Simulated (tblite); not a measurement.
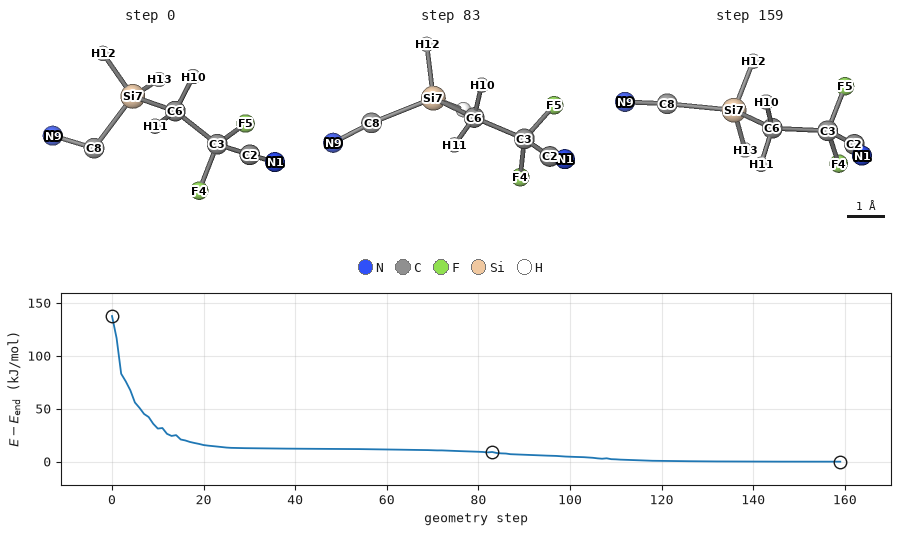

Frames of a relaxation of C4H4F2N2Si (charge −1, multiplicity 2), marked on the history of the run. A ball-and-stick model, seen at a tilt.

All numbers below come from tblite 0.8.0, GFN2-xTB geometry optimisation, gas phase. 

### What happens along the run?

The largest move after the best rigid fit is that of H13, 1.96 Å. By element the largest moves are H 1.96 Å, N 1.52 Å, F 1.43 Å, C 1.43 Å, Si 0.47 Å. Among the contacts that change: C8–N9 1.297 → 1.170 Å, C6–Si7 1.854 → 1.947 Å, C2–C3 1.501 → 1.454 Å, C6–H10 1.121 → 1.092 Å. Bond angles that change, for instance: Si7–C8–N9 114.7° → 167.7°, N1–C2–C3 178.8° → 160.1°, H12–Si7–H13 103.9° → 115.9°. Among other motions, groups turn about C6–Si7 by about 110°. After 159 geometry steps the energy has fallen by 137.6 kJ/mol. Cost: 2.1 s on 1 thread of Arm Neoverse N1, with other jobs on the host. From step 0 to 83: C8 moves most (0.93 Å), energy −128.5 kJ/mol. From step 83 to 159: H13 moves most (1.06 Å), energy −9.15 kJ/mol.
